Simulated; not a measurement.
# AgBr: crystal structure

AgBr, hexagonal, space group P6₃/mmc (No. 194), a = 4.267 Å and c = 6.363 Å. Cell and atoms were relaxed with PBE.

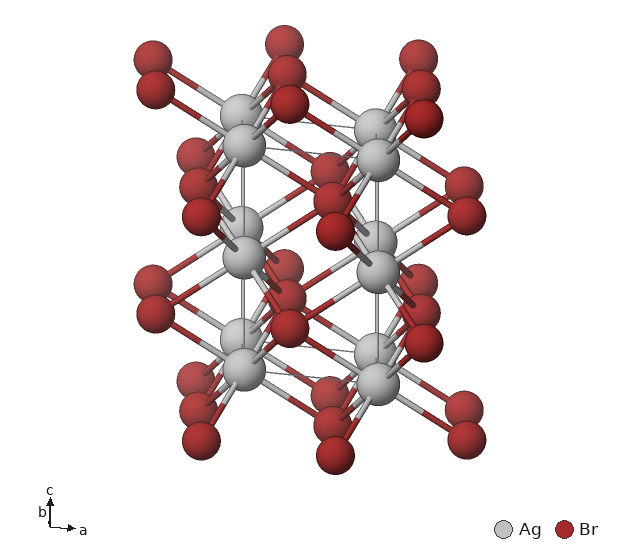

Thin lines mark the conventional cell. Atoms beyond the cell are drawn where they complete the neighbours of those inside.

## Read from the plot

1. How many Br atoms surround each Ag, and how are they arranged?
2. And seen from Br: to which atoms is it bound?
3. Which formula do these two numbers give?

## Answers

1. Six Br, at the corners of an octahedron, 2.93 Å away.
2. To six Ag.
3. Each Ag has 6 bonds to Br and each Br has 6 to Ag, so there is 6/6 = 1 Br for each Ag: AgBr.

The structure was constructed for the calculation and doesn't come from an experiment.

Run time: 3.9 s on 4 threads of Arm Neoverse V2, shared host (cell relaxation, PBE, AgBr, 4 atoms, k-mesh 9×9×6, cutoff 420 eV).
